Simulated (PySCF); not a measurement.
Geometry relaxation, with input and output: GeH$_{3}$BrO$_{3}$

The run: geometry relaxation of GeH$_{3}$BrO$_{3}$. Method and program: PBE0-D3(BJ)/def2-SVP geometry optimisation, gas phase (PySCF 2.14.0).

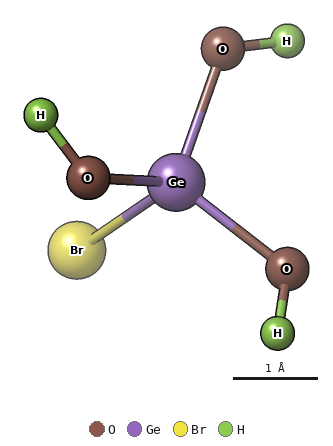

Fig. 1: The starting structure (ball-and-stick view, seen at a tilt). Sticks mark near contacts. Bond lengths as drawn: Br–Ge 2.27 Å, Ge–O 1.71 to 1.75 Å and H–O 0.92 to 0.94 Å.

## Key numbers

| quantity | value |
| --- | --- |
| outcome | converged |
| total energy | −4877.217645 hartree |
| dipole moment | 1.05 D |
| point group | C3 |
| hardware | 1 CPU thread, shared host |
| wall time | 68 s |
| peak memory | 0.63 GiB |

## Input
```
{"job": {"xc": "PBE0", "basis": "def2-SVP", "d3": "d3bj", "grid": 2, "kind": "geom", "shake": 0.01}, "charge": 0, "multiplicity": 1}
O     -1.364298    -0.961557     0.091984
Ge     0.022628     0.038345     0.150576
O     -0.224755     1.453751    -0.808225
O      1.405265    -0.842399    -0.454992
Br     0.427595     0.638179     2.300924
H     -1.294466    -1.862692     0.276068
H     -1.063060     1.853325    -0.800175
H      2.137168    -0.345505    -0.784059
```

The first line tells a small driver script what to run in PySCF; the rest is the geometry in Å.

Command:
```bash
OMP_NUM_THREADS=1 python <driver script> task.json out
```

## What the program printed
```
step   0  E = -4877.21100224  max force = 0.045651
step   1  E = -4877.21619649  max force = 0.011710
step   2  E = -4877.21672721  max force = 0.002940
step   3  E = -4877.21679242  max force = 0.000780
step   4  E = -4877.21687196  max force = 0.002388
step   5  E = -4877.21699436  max force = 0.004193
step   6  E = -4877.21719696  max force = 0.006772
step   7  E = -4877.21737708  max force = 0.005128
step   8  E = -4877.21763955  max force = 0.001071
step   9  E = -4877.21764460  max force = 0.000193
optimisation converged
```

## Trajectory as extended XYZ (Å, eV, eV/Å), 10 frames, from step=0 to step=9
```
8
Properties=species:S:1:pos:R:3:forces:R:3 step=0 energy=-132715.67128
O    -1.3643   -0.9616    0.0920   -1.2337   1.8171  -0.6875
Ge    0.0226    0.0384    0.1506    0.9735   0.0613   0.1475
O    -0.2248    1.4538   -0.8082    1.8244  -0.3873  -0.5253
O     1.4053   -0.8424   -0.4550   -0.8576  -0.7822   0.2419
Br    0.4276    0.6382    2.3009    0.0728   0.1448   0.4651
H    -1.2945   -1.8627    0.2761    0.3446  -2.3475   0.5379
H    -1.0631    1.8533   -0.8002   -1.8673   0.7871   0.1266
H     2.1372   -0.3455   -0.7841    0.7434   0.7066  -0.3062
8
Properties=species:S:1:pos:R:3:forces:R:3 step=1 energy=-132715.81263
O    -1.3130   -0.7388    0.0199    0.5360   0.3820   0.0293
Ge    0.1632    0.2445    0.1125   -0.6022  -0.0040  -0.1599
O    -0.0544    1.6723   -0.9068    0.0306  -0.3409   0.2585
O     1.5049   -0.6916   -0.5150    0.0505   0.1222  -0.0106
Br    0.5600    0.8701    2.2998   -0.0315  -0.0582  -0.2098
H    -1.1560   -1.6611    0.2536    0.0180  -0.0088   0.0312
H    -0.9395    2.0502   -0.8304    0.0406  -0.0122   0.0241
H     2.2307   -0.1296   -0.8175   -0.0420  -0.0801   0.0372
8
Properties=species:S:1:pos:R:3:forces:R:3 step=2 energy=-132715.82707
O    -1.3039   -0.7298    0.0180    0.1512   0.0322   0.0018
Ge    0.1555    0.2434    0.1037   -0.1335  -0.0179  -0.0690
O    -0.0576    1.6636   -0.9021   -0.0284  -0.0459   0.0284
O     1.5011   -0.6899   -0.5172    0.0159   0.0353  -0.0191
Br    0.5508    0.8654    2.2773    0.0108   0.0028   0.0163
H    -1.1437   -1.6489    0.2633   -0.0373  -0.0032   0.0184
H    -0.9391    2.0459   -0.8156    0.0221   0.0275   0.0004
H     2.2328   -0.1337   -0.8112   -0.0008  -0.0309   0.0227
8
Properties=species:S:1:pos:R:3:forces:R:3 step=3 energy=-132715.82884
O    -1.2991   -0.7341    0.0169    0.0264  -0.0401  -0.0161
Ge    0.1519    0.2426    0.0975    0.0072  -0.0021  -0.0203
O    -0.0629    1.6627   -0.9045   -0.0289  -0.0118  -0.0152
O     1.5007   -0.6881   -0.5209   -0.0166   0.0168  -0.0209
Br    0.5509    0.8644    2.2708    0.0095   0.0089   0.0268
H    -1.1447   -1.6511    0.2733   -0.0258   0.0125   0.0175
H    -0.9391    2.0552   -0.8116    0.0154   0.0227   0.0084
H     2.2380   -0.1355   -0.8055    0.0128  -0.0068   0.0199
8
Properties=species:S:1:pos:R:3:forces:R:3 step=4 energy=-132715.83101
O    -1.2928   -0.7454    0.0129   -0.0934  -0.0731  -0.0421
Ge    0.1471    0.2402    0.0855    0.1228   0.0153   0.0527
O    -0.0742    1.6596   -0.9126   -0.0216   0.0081  -0.0582
O     1.5005   -0.6843   -0.5310   -0.0376  -0.0080  -0.0337
Br    0.5538    0.8647    2.2594    0.0005   0.0084   0.0132
H    -1.1497   -1.6563    0.2955    0.0036   0.0197   0.0231
H    -0.9379    2.0735   -0.8017    0.0042   0.0122   0.0242
H     2.2491   -0.1361   -0.7918    0.0216   0.0174   0.0209
8
Properties=species:S:1:pos:R:3:forces:R:3 step=5 energy=-132715.83434
O    -1.2842   -0.7661    0.0032   -0.2018  -0.0828  -0.0738
Ge    0.1407    0.2346    0.0640    0.2156   0.0364   0.1361
O    -0.0966    1.6514   -0.9305   -0.0094   0.0250  -0.1060
O     1.5006   -0.6773   -0.5539   -0.0492  -0.0375  -0.0545
Br    0.5592    0.8668    2.2377   -0.0108   0.0039  -0.0079
H    -1.1579   -1.6607    0.3387    0.0403   0.0168   0.0344
H    -0.9345    2.1025   -0.7786   -0.0094  -0.0017   0.0455
H     2.2685   -0.1353   -0.7645    0.0246   0.0400   0.0263
8
Properties=species:S:1:pos:R:3:forces:R:3 step=6 energy=-132715.83985
O    -1.2632   -0.8180   -0.0207   -0.3482  -0.0883  -0.1271
Ge    0.1282    0.2206    0.0146    0.3241   0.0843   0.2753
O    -0.1579    1.6283   -0.9737    0.0175   0.0494  -0.1839
O     1.5024   -0.6564   -0.6158   -0.0536  -0.0946  -0.0889
Br    0.5715    0.8728    2.1859   -0.0277  -0.0077  -0.0463
H    -1.1731   -1.6575    0.4417    0.0995   0.0085   0.0541
H    -0.9191    2.1603   -0.7193   -0.0323  -0.0267   0.0819
H     2.3070   -0.1341   -0.6966    0.0207   0.0751   0.0348
8
Properties=species:S:1:pos:R:3:forces:R:3 step=7 energy=-132715.84475
O    -1.2617   -0.8289   -0.0286   -0.2637  -0.0487  -0.1050
Ge    0.1281    0.2170    0.0046    0.2294   0.0642   0.2262
O    -0.1731    1.6212   -0.9862    0.0186   0.0360  -0.1483
O     1.5028   -0.6523   -0.6347   -0.0332  -0.0789  -0.0750
Br    0.5742    0.8746    2.1739   -0.0242  -0.0109  -0.0471
H    -1.1732   -1.6496    0.4670    0.0867   0.0029   0.0496
H    -0.9134    2.1667   -0.7002   -0.0278  -0.0228   0.0704
H     2.3123   -0.1326   -0.6796    0.0143   0.0582   0.0293
8
Properties=species:S:1:pos:R:3:forces:R:3 step=8 energy=-132715.85189
O    -1.2648   -0.8458   -0.0455    0.0346   0.0288   0.0169
Ge    0.1306    0.2101   -0.0146   -0.0551  -0.0112  -0.0380
O    -0.2049    1.6064   -1.0137    0.0121   0.0002   0.0165
O     1.5023   -0.6470   -0.6801    0.0176   0.0106   0.0063
Br    0.5786    0.8749    2.1473    0.0020  -0.0052  -0.0038
H    -1.1620   -1.6191    0.5209   -0.0016  -0.0126   0.0060
H    -0.9003    2.1673   -0.6514   -0.0055   0.0026  -0.0003
H     2.3164   -0.1308   -0.6467   -0.0042  -0.0133  -0.0036
8
Properties=species:S:1:pos:R:3:forces:R:3 step=9 energy=-132715.85203
O    -1.2641   -0.8459   -0.0427    0.0002   0.0078   0.0044
Ge    0.1293    0.2104   -0.0162   -0.0091  -0.0028  -0.0099
O    -0.2056    1.6085   -1.0121    0.0071   0.0019   0.0004
O     1.5017   -0.6466   -0.6810    0.0008   0.0017  -0.0030
Br    0.5804    0.8730    2.1458    0.0026  -0.0015   0.0011
H    -1.1614   -1.6205    0.5220    0.0049  -0.0026   0.0030
H    -0.9014    2.1697   -0.6511   -0.0045  -0.0020   0.0038
H     2.3169   -0.1325   -0.6485   -0.0020  -0.0025   0.0002
```

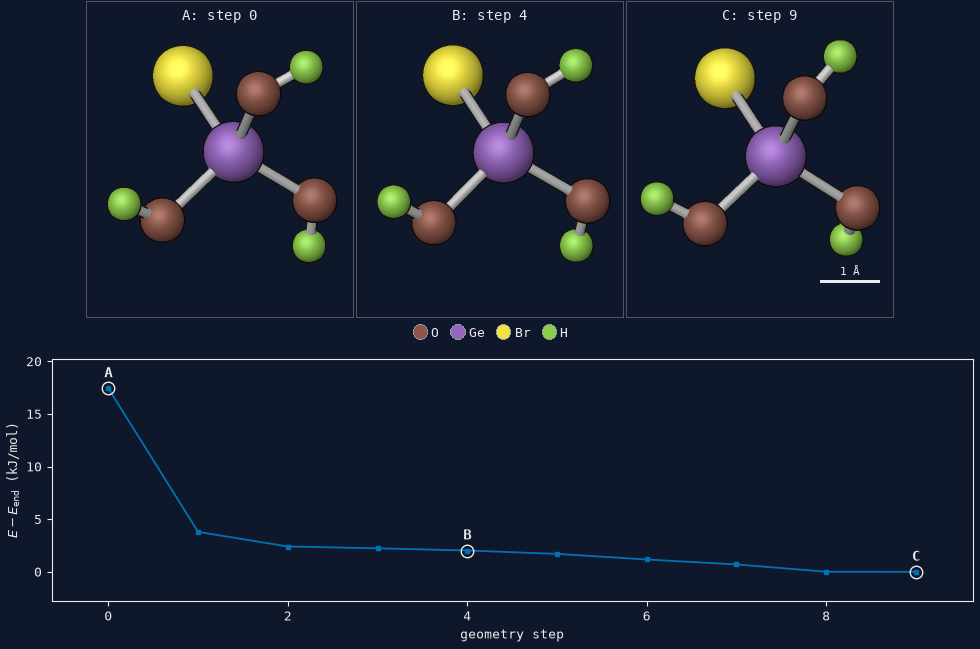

Fig. 2: Frames of the relaxation (ball-and-stick view, seen at a tilt) above the curves, on which the letters mark them (steps are counted from 0).

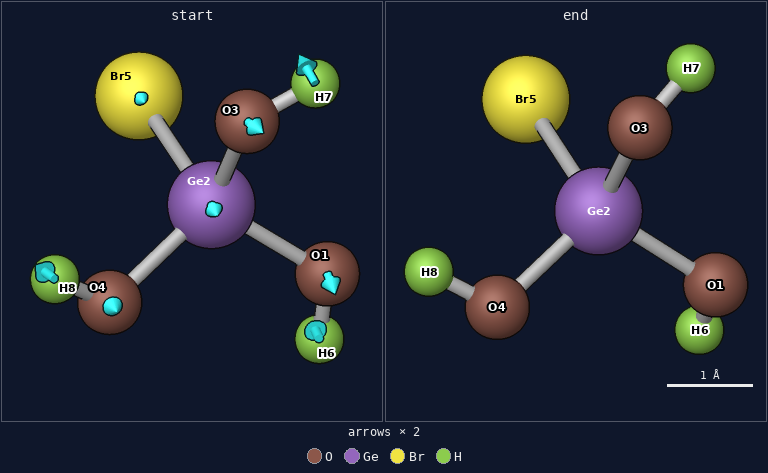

Fig. 3: Before (left) and after (right) the relaxation, at one scale (ball-and-stick view, seen at a tilt). The teal arrows give the displacements, magnified 2 times. The energy falls by 17.4 kJ/mol in 9 geometry steps. The largest force component goes from 2.3 to 0.0099 eV/Å. The atom that moves furthest after the best rigid fit is H7 (0.25 Å). Largest moves by element: H 0.25 Å, O 0.17 Å, Ge 0.13 Å, Br 0.09 Å. Among the contacts that change: O1–H6 0.922 → 0.964 Å, O1–Ge2 1.711 → 1.749 Å, Ge2–Br5 2.269 → 2.306 Å, O3–H7 0.929 → 0.964 Å. Among the angles that change: Ge2–O1–H6 120.2° → 113.1°, Ge2–O4–H8 118.0° → 112.9°. (Atoms are counted from 1 in the order of the input.)

Hardware used: one thread of Intel Xeon 6975P-C. The machine was shared with other jobs.
